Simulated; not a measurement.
Geometry relaxation of TiAlF$_{2}$ (part 1 of 4)

TiAlF$_{2}$ (4 atoms in the cell), computed with DFT PBE, scalar-relativistic, plane waves, PAW, spin-polarised.

The structure was made by a generator, so it may or may not be a known phase. Figures and captions count atoms from 1; the log counts them from 0 in places.

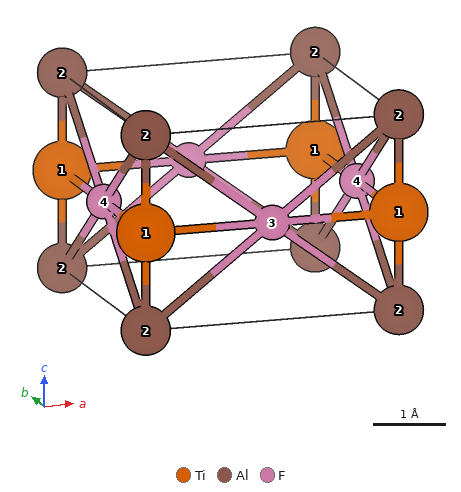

The structure as given in the input (ball-and-stick view of the cell of the calculation, seen slightly off an axis; atoms are numbered from 1 in the order of the input). An atom can appear more than once, as a periodic image. Near neighbours in the periodic cell (some may lie outside the picture): Ti has 2 Al at 1.40 Å, 4 F at 1.86 Å and 2 Ti at 2.81 Å; Al has 8 F at 2.33 Å and 2 Ti at 1.40 Å; F has 4 Al at 2.33 Å and 2 Ti at 1.86 Å.

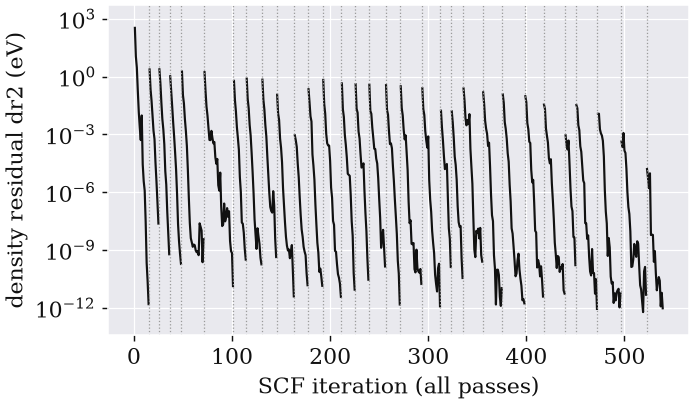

Convergence of the self-consistent field: density residual dr2 against the SCF iteration. The dotted lines part the SCF passes of the relaxation: geometry steps, rejected trials and re-solves on a re-selected basis. The 31 passes take 10 to 30 iterations each, 539 in all.

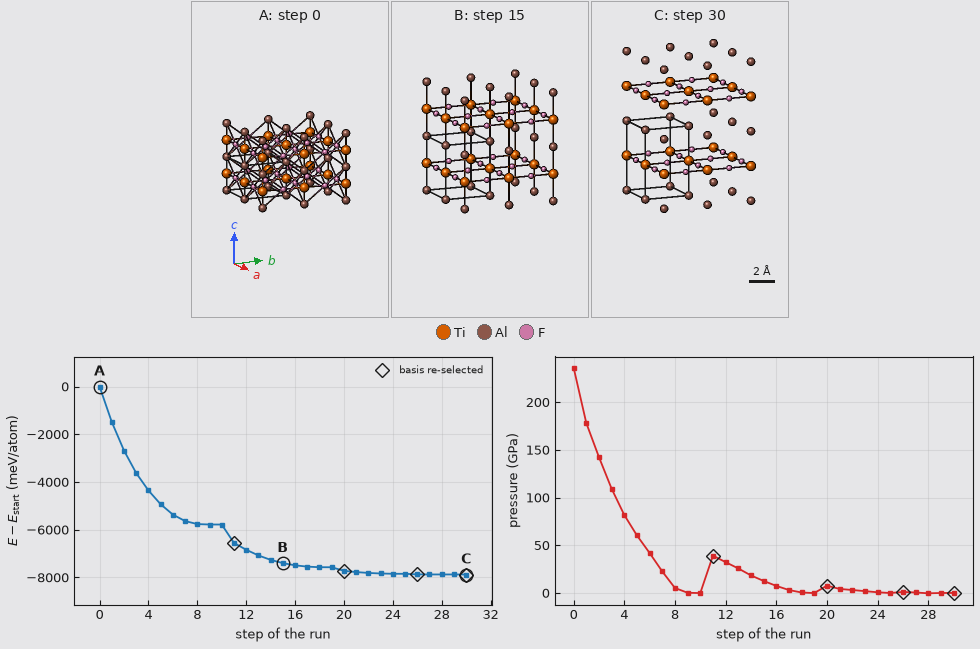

Frames of the relaxation (ball-and-stick view of the cell of the calculation, repeated 2 × 2 × 2, seen slightly off an axis) above the curves, on which the letters mark them (the first geometry is step 0 here and step 1 in the log).

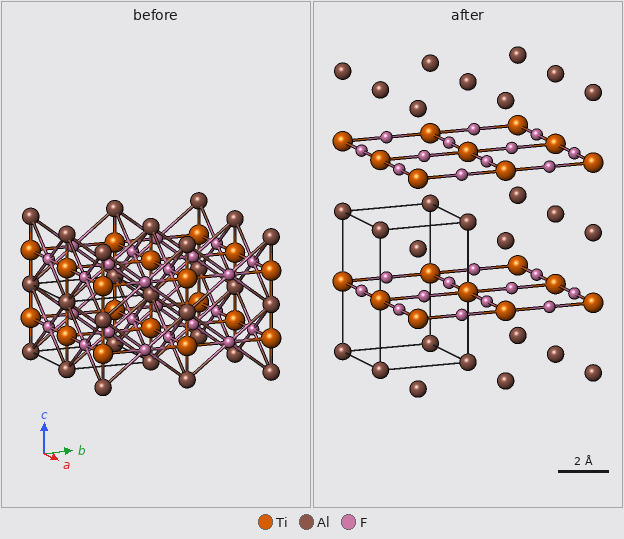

Before (left) and after (right) the relaxation, at one scale (ball-and-stick view of the cell of the calculation, repeated 2 × 2 × 2, seen slightly off an axis). No atom moves by more than 0.005 Å relative to the cell. Cell: a = b 3.714 → 3.869 Å (+4.2 %), c 2.809 → 5.825 Å (+107.4 %). Volume +125.1 %. Distances before and after: Ti1–Ti1 2.809 → 5.825 Å, Ti1–Al2 1.404 → 2.912 Å, Al2–F3 2.328 → 3.496 Å, Ti1–F3 1.857 → 1.935 Å. Bonds break: Ti1–Ti1 (2.81 → 5.82 Å). The space group stays P4/mmm (No. 123). After 26 geometry steps the energy has fallen by 7874 meV per atom. All forces vanish by symmetry, so only the cell relaxes. The pressure goes from 236.10 to 0.08 GPa. 3 further SCFs at an unchanged geometry re-selected the plane-wave basis for the new cell. The energy change given includes the shifts at the re-selections in mid-walk, which come without any move. A last SCF at the same geometry on a re-selected plane-wave basis shifts the energy by −1.9 meV per atom. (Atoms are counted from 1 in the order of the input.)

The input that produced these results follows, with the program's output.

### The input
```yaml
crystal:
  lattice:
    - [3.71371398, 0.0, 0.0]
    - [0.0, 3.71371398, 0.0]
    - [0.0, 0.0, 2.8085512]
  atoms:
    - { symbol: Ti, position: [0.0, 0.0, 0.5], spin: 1.0 }
    - { symbol: Al, position: [0.0, 0.0, 0.0] }
    - { symbol: F, position: [0.5, 0.0, 0.5] }
    - { symbol: F, position: [0.0, 0.5, 0.5] }
basis:
  ecutwfc: 420
kpoints:
  mp_grid: { grid: [6, 6, 6] }
hamiltonian:
  xc: pbe
scf:
  occupations: { method: gaussian, width: 0.1 }
  lower_state_search: "off"
output:
  forces: true
  stress: true
  eigenvalues: true
  populations: true
magnetization:
  spin_polarized: true
relax:
  adjacent_minimum: "off"
  f_tol: 0.04
  max_steps: 70
  cell: { stress_tol: 0.4 }
```

Launch command:
```bash
dft run input.yaml --threads 1 --pin off --max-ram 2560MiB --backend cpu --events-out ev --progress --plain --runs-dir out
```

### Log
```
Engine: dft, x86_64-unknown-linux-gnu
Pseudopotentials: kind: paw
Pseudopotential: Ti, paw, valence charge 12, recommended cutoff 420 eV (normal), Ti.paw
Pseudopotential: Al, paw, valence charge 3, recommended cutoff 420 eV (normal), Al.paw
Pseudopotential: F, paw, valence charge 7, recommended cutoff 420 eV (normal), F.paw
Functional definition: PBE
  parameter kappa = 0.804
  parameter beta = 0.06672455060314922
  exchange = pbe_x(kappa = kappa, mu = beta*pi^2/3)
  correlation = pbe_c(beta = beta)
Crystal: 4 atoms, lattice volume = 38.735 Å³
Basis set: ecut = 420 eV, 753 PW (Γ), exchange–correlation on 50×50×40 points (8 copies of the dense FFT grid, shifted against one another)
Bands: 19, of which v1, the nominal top of the filled ones, is band 15 counted from 1 (14 counted from 0)
Symmetry: 16 space group operations
Space group: P4/mmm (ITA 123), of the structure as read, at distance tolerance 3.4e-5 Å
Magnetic group: BNS 123.339 (UNI 999), of the structure as read, at distance tolerance 3.4e-5 Å
k-points: 40 of 216
Non-local potential: Ti, projectors of the file, l = 0: 3, l = 1: 2, l = 2: 3, l = 3: 1
Non-local potential: Al, projectors of the file, l = 0: 2, l = 1: 2, l = 2: 1
Non-local potential: F, projectors of the file, l = 0: 2, l = 1: 2, l = 2: 1
PAW form: soft (Blöchl's): semilocal exchange-correlation on the pseudo side does not see the compensation charge
PAW one-centre angular grid: Ti, 590 points (default); XC on 64 Gauss nodes
PAW one-centre angular grid: Al, 110 points (default); XC on 64 Gauss nodes
PAW one-centre angular grid: F, 110 points (default); XC on 64 Gauss nodes
Initial density: superposition of atomic densities (chi_scale 0.1, normalization cell, long waves kept (reshape's long-wave potential 0.01 eV rms))
Starting moments: Σ|m| = 1 μB on 1 of 4 sites
Initial wavefunctions: pseudopotential atomic-orbital guess
Functional: x = pbe(κ = 0.804, μ = 0.2195149727645171), c = pbe(β = 0.06672455060314922)
SCF iter   1: F=—  HF=-4669.270158 eV  |F-HF|=—  |Δ(HF+E_count)|=         —  Δρ=4.59e-1 (↑3.99e-1 ↓4.59e-1)  dr2=3.41e2  dr2_m=4.42e-1  M=0.268 μB ∫|m|=0.290 μB  β_m=0.30  ethr=3.10e-3  ⟨swp⟩=7.7  Hψ=9482  notcnv=0
preconditioner: auto → Kerker (q_TF=auto, 2.600 Å⁻¹)  [metal: Δε(μ)=0.011 eV  Ē_g=11.153 eV  σ=0.100 eV  W_gap=0.06  n_scr=10 (ndim 8)  ℏωp=27.3 eV  f_vac=0.001  D(μ)=4.45/eV (n_scr^D=64)]
spin=Collinear: Kerker preconditioning applied to the charge; magnetization (m = ρ↑ − ρ↓) channel mixes plain (no charge-response kernel on spin).
SCF iter   2: F=—  HF=-4628.614414 eV  |F-HF|=—  |Δ(HF+E_count)|=    4.07e1  Δρ=1.09e-1 (↑1.02e-1 ↓1.09e-1)  dr2=1.13e1  dr2_m=3.03e-1  M=0.000 μB ∫|m|=0.120 μB  β_m=0.30  ethr=3.10e-3  ⟨swp⟩=4.9  Hψ=5589  notcnv=0  defer=18
preconditioner: auto → none  [insulator: Δε(μ)=0.718 eV  Ē_g=13.705 eV  σ=0.100 eV  W_gap=1.00  n_scr=10 (ndim 8)  ℏωp=27.3 eV  f_vac=0.000  D(μ)=0.00/eV (n_scr^D=0)  ε∞_Penn≈5.0]
SCF iter   3: F=—  HF=-4624.643662 eV  |F-HF|=—  |Δ(HF+E_count)|=    3.97e0  Δρ=5.84e-2 (↑5.84e-2 ↓5.50e-2)  dr2=2.95e0  dr2_m=1.62e-1  M=0.000 μB ∫|m|=0.089 μB  β_m=0.30  ethr=3.10e-3  ⟨swp⟩=3.7  Hψ=3954  notcnv=0  defer=40
SCF iter   4: F=—  HF=-4623.242686 eV  |F-HF|=—  |Δ(HF+E_count)|=    1.40e0  Δρ=2.54e-2 (↑2.54e-2 ↓1.76e-2)  dr2=1.78e-1  dr2_m=8.48e-2  M=0.000 μB ∫|m|=0.066 μB  β_m=0.30  ethr=3.10e-3  ⟨swp⟩=3.5  Hψ=3855  notcnv=0  defer=40
SCF iter   5: F=—  HF=-4623.257371 eV  |F-HF|=—  |Δ(HF+E_count)|=   1.47e-2  Δρ=1.29e-2 (↑1.29e-2 ↓1.18e-2)  dr2=1.39e-2  dr2_m=4.46e-2  M=0.001 μB ∫|m|=0.051 μB  β_m=0.30  ethr=6.15e-4  ⟨swp⟩=3.0  Hψ=3819  notcnv=0  defer=37
SCF iter   6: F=—  HF=-4623.285674 eV  |F-HF|=—  |Δ(HF+E_count)|=   2.83e-2  Δρ=8.58e-3 (↑8.58e-3 ↓8.11e-3)  dr2=2.29e-3  dr2_m=2.40e-2  M=0.000 μB ∫|m|=0.039 μB  β_m=0.30  ethr=4.78e-5  ⟨swp⟩=2.9  Hψ=2599  notcnv=0  defer=36
Mixer restart at iter 6: flushing history
spin-set hold released at iteration 6 (site moments contracting): the magnetisation degrees of freedom join the quasi-Newton model from the next iteration; the mixer history was flushed
SCF iter   7: F=—  HF=-4623.289287 eV  |F-HF|=—  |Δ(HF+E_count)|=   3.61e-3  Δρ=6.23e-3 (↑6.00e-3 ↓6.23e-3)  dr2=5.09e-4  dr2_m=1.29e-2  M=0.000 μB ∫|m|=0.030 μB  β_m=0.65  ethr=7.89e-6  ⟨swp⟩=1.9  Hψ=1905  notcnv=0  defer=36
SCF iter   8: F=—  HF=-4623.296136 eV  |F-HF|=—  |Δ(HF+E_count)|=   6.85e-3  Δρ=3.21e-3 (↑3.21e-3 ↓2.18e-3)  dr2=9.65e-3  dr2_m=1.25e-4  M=-0.000 μB ∫|m|=0.005 μB  β_m=0.47  ethr=1.76e-6  ⟨swp⟩=3.0  Hψ=3273  notcnv=0  defer=36
SCF iter   9: F=—  HF=-4623.293804 eV  |F-HF|=—  |Δ(HF+E_count)|=   2.33e-3  Δρ=3.10e-4 (↑2.80e-4 ↓3.10e-4)  dr2=2.75e-5  dr2_m=2.63e-5  M=-0.000 μB ∫|m|=0.003 μB  β_m=0.59  ethr=1.76e-6  ⟨swp⟩=3.0  Hψ=3369  notcnv=0  defer=36
SCF iter  10: F=—  HF=-4623.294142 eV  |F-HF|=—  |Δ(HF+E_count)|=   3.39e-4  Δρ=1.51e-4 (↑1.07e-4 ↓1.51e-4)  dr2=3.71e-6  dr2_m=4.50e-6  M=-0.000 μB ∫|m|=0.002 μB  β_m=0.64  ethr=9.47e-8  ⟨swp⟩=2.4  Hψ=3151  notcnv=0  defer=36
SCF iter  11: F=—  HF=-4623.294146 eV  |F-HF|=—  |Δ(HF+E_count)|=   3.80e-6  Δρ=4.81e-5 (↑4.81e-5 ↓4.68e-5)  dr2=1.21e-6  dr2_m=4.11e-7  M=-0.000 μB ∫|m|=0.001 μB  β_m=0.63  ethr=1.28e-8  ⟨swp⟩=2.5  Hψ=2749  notcnv=0  defer=36
iter 12 did not close the SCF: its close was put off for a magnetic moment that had not settled (scf_convergence_deferred on its scf_iter line)
SCF iter  12: F=-4623.294146 eV  HF=-4623.294146 eV  |F-HF|=4.07e-8  |Δ(HF+E_count)|=   2.36e-7  Δρ=1.20e-5 (↑1.07e-5 ↓1.20e-5)  dr2=2.94e-8  dr2_m=3.66e-8  M=-0.000 μB ∫|m|=0.000 μB  β_m=0.70  ethr=3.45e-10  ⟨swp⟩=7.7  Hψ=9406  notcnv=0
iter 13 did not close the SCF: its close was put off for a magnetic moment that had not settled (scf_convergence_deferred on its scf_iter line)
SCF iter  13: F=-4623.294146 eV  HF=-4623.294146 eV  |F-HF|=4.08e-9  |Δ(HF+E_count)|=   7.20e-8  Δρ=2.66e-6 (↑2.40e-6 ↓2.66e-6)  dr2=2.15e-10  dr2_m=2.19e-9  M=-0.000 μB ∫|m|=0.000 μB  β_m=0.85  ethr=1.01e-10  ⟨swp⟩=2.5  Hψ=5550  notcnv=0
iter 14 did not close the SCF: its close was put off for a magnetic moment that had not settled (scf_convergence_deferred on its scf_iter line)
SCF iter  14: F=-4623.294146 eV  HF=-4623.294146 eV  |F-HF|=2.00e-11  |Δ(HF+E_count)|=   5.61e-9  Δρ=4.05e-7 (↑4.05e-7 ↓2.93e-7)  dr2=2.33e-11  dr2_m=2.91e-11  M=-0.000 μB ∫|m|=0.000 μB  β_m=0.83  ethr=1.00e-12  ⟨swp⟩=1.5  Hψ=5374  notcnv=0
SCF iter  15: F=-4623.294146 eV  HF=-4623.294146 eV  |F-HF|=1.82e-12  |Δ(HF+E_count)|=  3.46e-11  Δρ=8.95e-8 (↑8.95e-8 ↓6.38e-8)  dr2=1.54e-12  dr2_m=1.53e-12  M=-0.000 μB ∫|m|=0.000 μB  ethr=1.00e-12  ⟨swp⟩=1.5  Hψ=3722  notcnv=0
WARN: the starting moments were not kept: the SCF closed with an absolute magnetisation of 1.1e-6 μB, where they sum to 1 μB in size (1 site). That is at most 0.1 of that sum. Measured as dr2_m measures the in/out step, that magnetisation stands 2.7e-13 eV from none, at or under the dr2_threshold of 1.0e-7 eV: it is no larger than a step whose dr2_m would equal this threshold. The system may hold no moment; this SCF shows only that its start led to no more than that. To try another start: raise the starting moments (crystal.atoms[].spin, magnetization.per_species, magnetization.initial_magnetization, or on a non-collinear deck that types none of these the spinor_matrix: blocks that start its atoms; where the total moment is fixed, keep their sum and leave initial_magnetization as it is; typed ones take the place of any that the run laid by itself, positive ones on a crystal's lanthanoids without a Hubbard term where scf.initial_density.shell_occupations: [] is typed) or, if the notice of its spin-set hold's release reads "site moments contracting" or "site moments show no strong build", lengthen the hold (scf.mixing.spin_hold: { on: { confirm: 4 } }). Each may lead to a state that holds a moment. A second SCF, from the converged charge density, with the starting moments and any scf.initial_density.shell_occupations laid on it anew, would have followed, and was not run: the deck does not ask for one (magnetization.retry_lost_moments is false, the default). To let it run, set magnetization.retry_lost_moments: true and run the deck again, where that key's refused combinations let it; where memory then withholds it, that run's warning says so.
SCF 1 converged in 15 iterations: F = -4623.294146 eV  dr2 = 1.54e-12
  greatest PAW one-centre occupation: 1.098 electrons in one spin orbital (limit 2), on the Al atom at site 1 (counted from 0), in its partial waves of l = 2
relax step   1: F+E_penalty+E_count = -4623.29414637 eV  Δ(F+E_penalty+E_count) = +0.000e0 eV  max|allowed force component| = 8.855e-29 eV/Å  Δτ_max = 0.0000 Å  P = +236.101 GPa  Ω = 38.735 Å³  (15 SCF iters, dr2 threshold 1.00e-7 eV, accepted)
Crystal: 4 atoms, lattice volume = 41.138 Å³
Basis set: ecut = 420 eV, 793 PW (Γ), exchange–correlation on 50×50×40 points (8 copies of the dense FFT grid, shifted against one another)
Initial density: handed on by an earlier stage of this run
Starting moments: Σ|m| = 1 μB on 1 of 4 sites; this step starts from the density that it was given
Initial wavefunctions: those handed on with the density
```

The PBE cell relaxation behind this (4 atoms in its input) took 4 min (wall time) on one thread of Intel Xeon Platinum 8581C (Emerald Rapids), with a peak memory of 0.49 GiB. The host was shared, so the time is rough. The program was a development build.
